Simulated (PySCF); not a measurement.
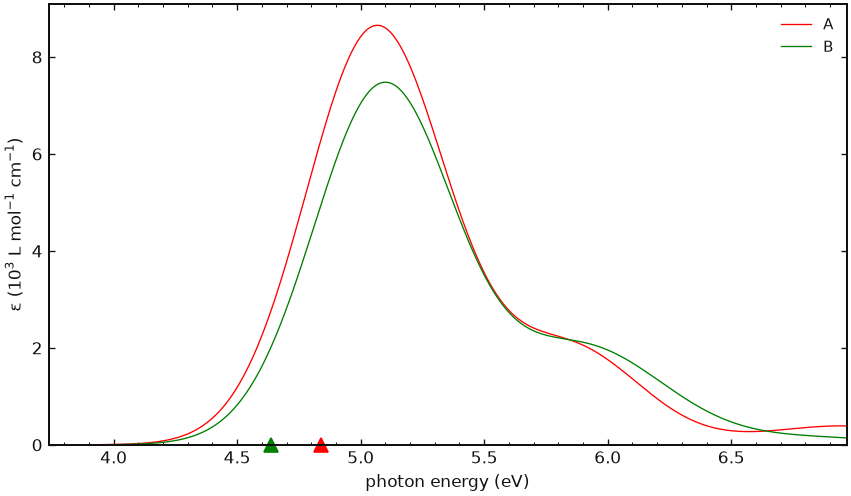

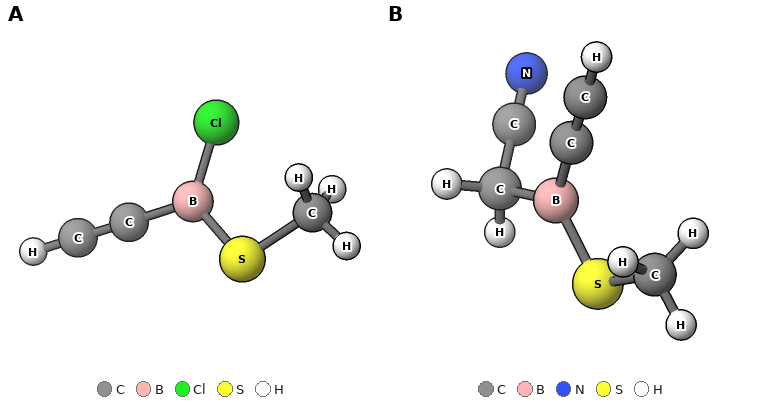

Related molecules: A is C₃H₄BClS, SMILES C#CB(Cl)SC; B is C₅H₆BNS, SMILES C#CB(CC#N)SC. Vertical TDDFT absorption, PBE0/def2-SVPD with PySCF, at a GFN2-xTB geometry (no frequency check); Gaussians of 1/e half-width 0.40 eV, triangles mark S1, and the range ends where the computed states of one molecule run out.

How does the lowest singlet move?

A: 4.84 eV (f = 0.000, mainly HOMO−1 → LUMO (98 %)); B: 4.64 eV (f = 0.000, mainly HOMO−1 → LUMO (96 %)). From A to B it shifts 0.20 eV to the red.

And the brightest state of each within the range drawn?

A: S2 at 5.06 eV, f = 0.21; B: S2 at 5.09 eV, f = 0.18.

Limits of at least one run: core orbitals are frozen in the response; one conformer of a flexible molecule; the tight-binding geometry is rougher than a DFT one and adds to the error.

Timing: of two timed runs behind this (TDDFT PBE0/def2-SVPD; inputs of 10 to 14 atoms), the shorter took 39 s of wall time and the longer 69 s, on one thread of Arm Neoverse N1. The hosts were shared with other jobs, which can slow a run.
